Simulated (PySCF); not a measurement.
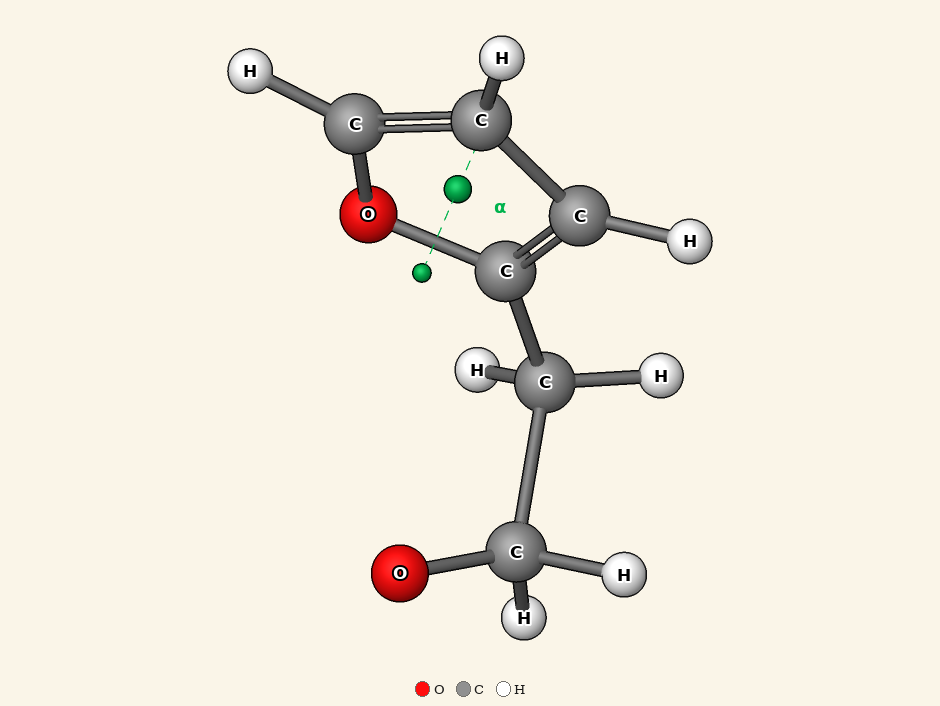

The small points mark where nucleus-independent chemical shifts (NICS) were computed: at the centre of each lettered ring and 1 Å above and below it. Charge −1, singlet. Geometry: an image of a reaction path computed with GFN2-xTB, not a minimum. Properties computed with GIAO PBE0/pcSseg-1 NMR shielding, non-relativistic, gas phase (PySCF 2.14.0).

Give NICS(0), NICS(1) and the out-of-plane component NICS(1)zz for each ring (means of the two sides).

```
ring  members  NICS(0)  NICS(1)  NICS(1)zz
   α      C4O    −11.6     −9.8      −25.1
```

Values in ppm.

Question: What do the values say about the ring currents?

Answer: Ring α: diatropic, as in an aromatic ring. NICS is one index among several.

The PBE0/pcSseg-1 NMR shielding run behind this (15 atoms in its input) took 20 s of wall time on one thread of Arm Neoverse V1, with a peak memory of 0.78 GiB. The host was shared, so the time is rough.
